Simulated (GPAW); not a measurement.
# Charge redistribution in BiPd

BiPd in the hexagonal space group P6₃/mmc; a = 3.531 Å and c = 8.366 Å. Plotted is the PBE density from GPAW (a 450 eV cutoff and 8 × 8 × 3 k-points) minus the superposed densities of free spherical atoms, in a plane that holds the shortest Bi–Pd distance. The geometry is the one relaxed with PBE. Orange marks more electrons than in the free atoms, purple fewer; grey discs hide the 0.65 Å about each nucleus in or near the plane. Values under −0.09 e/Å³, found near nuclei, share the last colour.

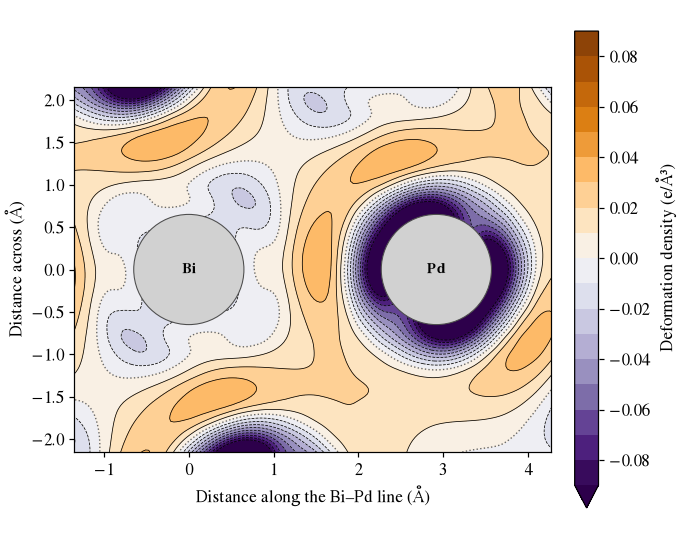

Bi and Pd are 2.92 Å apart, and the deformation density between them is highest about halfway, at 0.041 e/Å³. There is no strong ridge between the nuclei, as is usual for metals, whose bonding electrons are spread over the whole crystal.

Values given without a source come from calculations.

Cost of the run (GPAW, SCF and density, PBE, BiPd, 4 atoms, k-mesh 8×8×3, cutoff 450 eV): 31 s of wall time on 4 MPI ranks of Arm Neoverse N1, shared host.
